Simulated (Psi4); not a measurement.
**Frequency calculation, with input and output: As2 (part 1 of 3)**

The run: frequency calculation of As2, SMILES [As]#[As]. Method and program: wB97X-D/def2-SVP, RKS (Psi4 1.11).

The geometry was optimised with wB97X-D/def2-SVP.

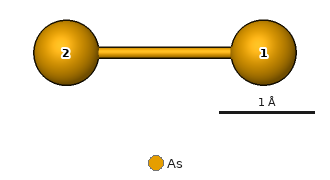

The structure as given in the input (ball-and-stick view, seen on its broad side; atoms are numbered from 1 in the order of the input). Bond lengths as drawn: As–As 2.08 Å.

### Input file (job.in)
```
memory 1.6 GB

molecule {
  0 1
  As     0.000000     0.000000     0.007589
  As     0.000000     0.000000     2.086381
}

set globals {
  basis                      def2-SVP
  t                          900.0
  rotational_symmetry_number 2
}

energy_value, wavefunction = frequency("wb97x-d", return_wfn=True)
```

Run as:
```bash
psi4 -n 1 job.in job.out
```

### Log
```
Psi4 1.11 release

         ----------------------------------------------------------
                                   FINDIF
         ----------------------------------------------------------

  Using finite-differences of gradients to determine vibrational frequencies and
  normal modes. Resulting frequencies are only valid at stationary points.
    Generating geometries for use with 3-point formula.
    Displacement size will be 5.00e-03.
    Number of atoms is 2.
    Number of irreps is 8.
    Number of SALCs is 3.
    Translations projected? 1. Rotations projected? 0.
    Index of SALCs per irrep:
      1 :  0
      2 :
      3 :  1
      4 :  2
      5 :
      6 :
      7 :
      8 :
    Number of SALCs per irrep:
      Irrep 1: 1
      Irrep 2: 0
      Irrep 3: 1
      Irrep 4: 1
      Irrep 5: 0
      Irrep 6: 0
      Irrep 7: 0
      Irrep 8: 0
    Number of geometries (including reference) is 5.
    Number of displacements per irrep:
      Irrep 1: 2
      Irrep 2: 0
      Irrep 3: 1
      Irrep 4: 1
      Irrep 5: 0
      Irrep 6: 0
      Irrep 7: 0
      Irrep 8: 0
 5 displacements needed ...

  //>>>>>>>>>>>>>>>>>>>>>>>>>>>>>>>>>>>//
  //    FiniteDifference Computations  //
  //<<<<<<<<<<<<<<<<<<<<<<<<<<<<<<<<<<<//

    -----------------------------------------------------------------------
                               Psi4 1.11 release

    h
    h
    h

    -----------------------------------------------------------------------

    Memory:     1.5 GiB
    Threads:    1
                ecpint, einsums, f̶o̶r̶t̶e̶, gauxc, gcp, g̶d̶m̶a̶, geometric, g̶p̶u̶_̶d̶f̶c̶c̶,
                i̶n̶t̶e̶g̶r̶a̶t̶o̶r̶x̶x̶, i̶p̶i̶, libefp, m̶d̶i̶, m̶p̶2̶d̶, m̶r̶c̶c̶, ooo,
                o̶p̶e̶n̶f̶e̶r̶m̶i̶o̶n̶p̶s̶i̶4̶, pcmsolver, p̶s̶i̶4̶f̶o̶c̶k̶c̶i̶, p̶s̶i̶x̶a̶s̶,
                p̶y̶e̶i̶n̶s̶u̶m̶s̶, r̶e̶s̶p̶, s̶i̶m̶i̶n̶t̶, s̶n̶s̶m̶p̶2̶,
                v̶2̶r̶d̶m̶_̶c̶a̶s̶s̶c̶f̶

gradient() will perform analytic gradient computation.

   => Loading Basis Set <=

    Name: DEF2-SVP
    Role: ORBITAL
    Keyword: BASIS

   => WB97X-D: Empirical Dispersion <=

    Chai and Head-Gordon Dispersion Correction

        s6 =       1.000000

         ---------------------------------------------------------
                                   SCF
                              RKS Reference
                        1 Threads,   1525 MiB Core
         ---------------------------------------------------------

  ==> Geometry <==

    Molecular point group: d2h
    Full point group: D_inf_h

    Geometry (in Bohr), charge = 0, multiplicity = 1:

       Center              X                  Y                   Z               Mass
    ------------   -----------------  -----------------  -----------------  -----------------
         AS           0.000000000000     0.000000000000    -1.964173775896    74.921594570000
         AS           0.000000000000     0.000000000000     1.964173775896    74.921594570000

  Running in d2h symmetry.

  Rotational constants: A = ************  B =      0.10414  C =      0.10414 [cm^-1]
  Rotational constants: A = ************  B =   3121.89369  C =   3121.89369 [MHz]
  Nuclear repulsion =  277.215797645762564

  Charge       = 0
  Multiplicity = 1
  Electrons    = 66
  Nalpha       = 33
  Nbeta        = 33

  ==> Algorithm <==

  SCF Algorithm Type is DF.
  DIIS enabled.
  MOM disabled.
  Fractional occupation disabled.
  Guess Type is SAD.
  Energy threshold   = 1.00e-08
  Density threshold  = 1.00e-08
  Integral threshold = 1.00e-12

  ==> Primary Basis <==

  Basis Set: DEF2-SVP
    Blend: DEF2-SVP
    Number of shells: 24
    Number of basis functions: 64
    Number of Cartesian functions: 70
    Spherical Harmonics?: true
    Max angular momentum: 2

  ==> DFT Potential <==

   => LibXC <=

    Version 7.1.2

   => Composite Functional: WB97X-D <=

    wB97X-D Hyb-GGA Exchange-Correlation Functional

    Deriv               =              1
    GGA                 =           TRUE
    Meta                =          FALSE

    Exchange Hybrid     =           TRUE
    MP2 Hybrid          =          FALSE

   => Exchange-Correlation Functionals <=

    1.0000   wB97X-D range-separated functional

   => Exact (HF) Exchange <=

    0.7780            HF,LR [omega = 0.2000]
    0.2220               HF

   => LibXC Density Thresholds  <==

    XC_HYB_GGA_XC_WB97X_D:  1.00E-14

   => Molecular Quadrature <=

    Radial Scheme          =       TREUTLER
    Pruning Scheme         =           NONE
    Nuclear Scheme         =       TREUTLER

    Blocking Scheme        =         OCTREE
    BS radius alpha        =              1
    Pruning alpha          =              1
    Radial Points          =             75
    Spherical Points       =            302
    Total Points           =          40580
    Total Blocks           =            374
    Max Points             =            253
    Max Functions          =             59
    Weights Tolerance      =       1.00E-15

   => Loading Basis Set <=

    Name: (DEF2-SVP AUX)
    Role: JKFIT
    Keyword: DF_BASIS_SCF

  ==> Integral Setup <==

  DFHelper Memory: AOs need 0.050 GiB; user supplied 1.060 GiB.
  SCF_SUBTYPE=INCORE selected. In-core MEM_DF algorithm will be used.
  Using in-core AOs.

  ==> MemDFJK: Density-Fitted J/K Matrices <==

    J tasked:                   Yes
    K tasked:                   Yes
    wK tasked:                  Yes
    Omega:                2.000E-01
    Memory [MiB]:              1085
    Algorithm:                 Core
    Schwarz Cutoff:           1E-12
    Mask sparsity (%):       3.6621
    Fitting Condition:        1E-10

   => Auxiliary Basis Set <=

  Basis Set: (DEF2-SVP AUX)
    Blend: DEF2-UNIVERSAL-JKFIT
    Number of shells: 120
    Number of basis functions: 532
    Number of Cartesian functions: 742
    Spherical Harmonics?: true
    Max angular momentum: 5

  Cached 100.0% of DFT collocation blocks in 0.058 [GiB].

  Minimum eigenvalue in the overlap matrix is 1.5494186218E-02.
  Reciprocal condition number of the overlap matrix is 5.1402702910E-03.
    Using symmetric orthogonalization.

  ==> Pre-Iterations <==

  SCF Guess: Superposition of Atomic Densities via on-the-fly atomic UHF (no occupation information).

   -------------------------
    Irrep   Nso     Nmo
   -------------------------
     Ag        15      15
     B1g        3       3
     B2g        7       7
     B3g        7       7
     Au         3       3
     B1u       15      15
     B2u        7       7
     B3u        7       7
   -------------------------
    Total      64      64
   -------------------------

  ==> Iterations <==

                           Total Energy        Delta E     RMS |[F,P]|

   @DF-RKS iter SAD: -4464.62622626438042   -4.46463e+03   0.00000e+00
   @DF-RKS iter   1: -4469.69634605101146   -5.07012e+00   1.15326e-01 ADIIS
   @DF-RKS iter   2: -4469.99539920476855   -2.99053e-01   1.19395e-01 ADIIS
   @DF-RKS iter   3: -4471.31142311694384   -1.31602e+00   1.07684e-02 ADIIS/DIIS
   @DF-RKS iter   4: -4471.32421317704848   -1.27901e-02   8.95311e-04 ADIIS/DIIS
   @DF-RKS iter   5: -4471.32437800902244   -1.64832e-04   1.23088e-04 ADIIS/DIIS
   @DF-RKS iter   6: -4471.32438075546725   -2.74644e-06   6.74930e-06 DIIS
   @DF-RKS iter   7: -4471.32438079896019   -4.34929e-08   2.36417e-06 DIIS
   @DF-RKS iter   8: -4471.32438080259908   -3.63889e-09   1.26135e-07 DIIS
   @DF-RKS iter   9: -4471.32438080261545   -1.63709e-11   1.46875e-08 DIIS
   @DF-RKS iter  10: -4471.32438080261454    9.09495e-13   1.14413e-09 DIIS
  Energy and wave function converged.

  ==> Post-Iterations <==

   Electrons on quadrature grid:
      Ntotal   =   66.0000014701 ; deviation = 1.470e-06

    Orbital Energies [Eh]
    ---------------------

    Doubly Occupied:

       1B1u -426.079553     1Ag  -426.079499     2B1u  -53.996495
       2Ag   -53.996446     1B2g  -48.274979     1B3g  -48.274979
       1B3u  -48.274954     1B2u  -48.274954     3B1u  -48.273314
       3Ag   -48.273163     4Ag    -7.122725     4B1u   -7.122537
       2B3u   -5.175191     2B2u   -5.175191     2B2g   -5.175062
       2B3g   -5.175062     5Ag    -5.171710     5B1u   -5.170302
       6Ag    -1.758204     1B1g   -1.753310     7Ag    -1.753296
       3B3u   -1.752644     3B2u   -1.752644     1Au    -1.752400
       6B1u   -1.752386     3B2g   -1.746594     3B3g   -1.746594
       7B1u   -1.742375     8Ag    -0.760601     8B1u   -0.557629
       9Ag    -0.351605     4B3u   -0.335523     4B2u   -0.335523

    Virtual:

       4B3g   -0.029888     4B2g   -0.029888     9B1u    0.135876
      10Ag     0.229077    10B1u    0.335379    11Ag     0.394692
       5B2u    0.405420     5B3u    0.405420     2B1g    0.455673
      12Ag     0.455675     6B2u    0.522604     6B3u    0.522604
       5B3g    0.550167     5B2g    0.550167     2Au     0.592019
      11B1u    0.592020    12B1u    0.612784    13Ag     0.811554
       6B3g    0.816109     6B2g    0.816109    13B1u    1.108850
       3B1g    2.756272    14Ag     2.756300     3Au     2.823189
      14B1u    2.823217     7B3u    2.845597     7B2u    2.845597
       7B3g    2.898906     7B2g    2.898906    15B1u    2.964846
      15Ag     3.071975

    Final Occupation by Irrep:
             Ag   B1g   B2g   B3g    Au   B1u   B2u   B3u
    DOCC [     9,    1,    3,    3,    1,    8,    4,    4 ]
    NA   [     9,    1,    3,    3,    1,    8,    4,    4 ]
    NB   [     9,    1,    3,    3,    1,    8,    4,    4 ]

  @DF-RKS Final Energy: -4471.32438080261454

   => Energetics <=

    Nuclear Repulsion Energy =            277.2157976457625637
    One-Electron Energy =               -6781.6593630860506892
    Two-Electron Energy =                2157.5547496777530796
    DFT Exchange-Correlation Energy =    -124.4355418709756123
    Empirical Dispersion Energy =          -0.0000231691040105
    VV10 Nonlocal Energy =                  0.0000000000000000
    Total Energy =                      -4471.3243808026145416

Computation Completed

Properties will be evaluated at   0.000000,   0.000000,   0.000000 [a0]

Properties computed using the SCF density matrix

 Multipole Moments:

 ------------------------------------------------------------------------------------
     Multipole            Electronic (a.u.)      Nuclear  (a.u.)        Total (a.u.)
 ------------------------------------------------------------------------------------

 L = 1.  Multiply by 2.5417464519 to convert [e a0] to [Debye]
 Dipole X            :          0.0000000            0.0000000            0.0000000
 Dipole Y            :          0.0000000            0.0000000            0.0000000
 Dipole Z            :          0.0000000            0.0000000            0.0000000
 Magnitude           :                                                    0.0000000

 ------------------------------------------------------------------------------------

	total time  =          2 seconds =       0.03 minutes

         ------------------------------------------------------------
                                   SCF GRAD
         ------------------------------------------------------------

  ==> Geometry <==

    Molecular point group: d2h
    Full point group: D_inf_h

    Geometry (in Bohr), charge = 0, multiplicity = 1:

       Center              X                  Y                   Z               Mass
    ------------   -----------------  -----------------  -----------------  -----------------
         AS           0.000000000000     0.000000000000    -1.964173775896    74.921594570000
         AS           0.000000000000     0.000000000000     1.964173775896    74.921594570000

  Nuclear repulsion =  277.215797645762564

  ==> Basis Set <==

  Basis Set: DEF2-SVP
    Blend: DEF2-SVP
    Number of shells: 24
    Number of basis functions: 64
    Number of Cartesian functions: 70
    Spherical Harmonics?: true
    Max angular momentum: 2

  ==> DFJKGrad: Density-Fitted SCF Gradients <==

    Gradient:                    1
    J tasked:                  Yes
    K tasked:                  Yes
    wK tasked:                 Yes
    Omega:               2.000E-01
    Integrals threads:           1
    Memory [MiB]:             1144
    Schwarz Cutoff:          1E-12
    Fitting Condition:       1E-10

   => Auxiliary Basis Set <=

  Basis Set: (DEF2-SVP AUX)
    Blend: DEF2-UNIVERSAL-JKFIT
    Number of shells: 120
    Number of basis functions: 532
    Number of Cartesian functions: 742
    Spherical Harmonics?: true
    Max angular momentum: 5

   => Molecular Quadrature <=

    Radial Scheme          =       TREUTLER
    Pruning Scheme         =           NONE
    Nuclear Scheme         =       TREUTLER

    Blocking Scheme        =         OCTREE
    BS radius alpha        =              1
    Pruning alpha          =              1
    Radial Points          =             75
    Spherical Points       =            302
    Total Points           =          40580
    Total Blocks           =            374
    Max Points             =            253
    Max Functions          =             59
    Weights Tolerance      =       1.00E-15

  -Total Gradient:
     Atom            X                  Y                   Z
    ------   -----------------  -----------------  -----------------
       1        0.000000000000    -0.000000000000    -0.000033913065
       2        0.000000000000     0.000000000000     0.000033913065

	total time  =          0 seconds =       0.00 minutes

    Psi4 run time: 0:00:02.31

    -----------------------------------------------------------------------
                               Psi4 1.11 release

    h
    h
    h

    -----------------------------------------------------------------------

    Memory:     1.5 GiB
    Threads:    1
                ecpint, einsums, f̶o̶r̶t̶e̶, gauxc, gcp, g̶d̶m̶a̶, geometric, g̶p̶u̶_̶d̶f̶c̶c̶,
                i̶n̶t̶e̶g̶r̶a̶t̶o̶r̶x̶x̶, i̶p̶i̶, libefp, m̶d̶i̶, m̶p̶2̶d̶, m̶r̶c̶c̶, ooo,
                o̶p̶e̶n̶f̶e̶r̶m̶i̶o̶n̶p̶s̶i̶4̶, pcmsolver, p̶s̶i̶4̶f̶o̶c̶k̶c̶i̶, p̶s̶i̶x̶a̶s̶,
                p̶y̶e̶i̶n̶s̶u̶m̶s̶, r̶e̶s̶p̶, s̶i̶m̶i̶n̶t̶, s̶n̶s̶m̶p̶2̶,
                v̶2̶r̶d̶m̶_̶c̶a̶s̶s̶c̶f̶

gradient() will perform analytic gradient computation.

  ==> Geometry <==

    Molecular point group: d2h
    Full point group: D_inf_h

    Geometry (in Bohr), charge = 0, multiplicity = 1:

       Center              X                  Y                   Z               Mass
    ------------   -----------------  -----------------  -----------------  -----------------
         AS           0.000000000000     0.000000000000    -1.964582237747    74.921594570000
         AS           0.000000000000     0.000000000000     1.964582237747    74.921594570000

  Running in d2h symmetry.
```

Timing: the Psi4 run behind this (2 atoms in its input) needed 13 s on one thread of Intel Xeon 6975P-C (Granite Rapids). The host was shared with other jobs, which can slow a run.
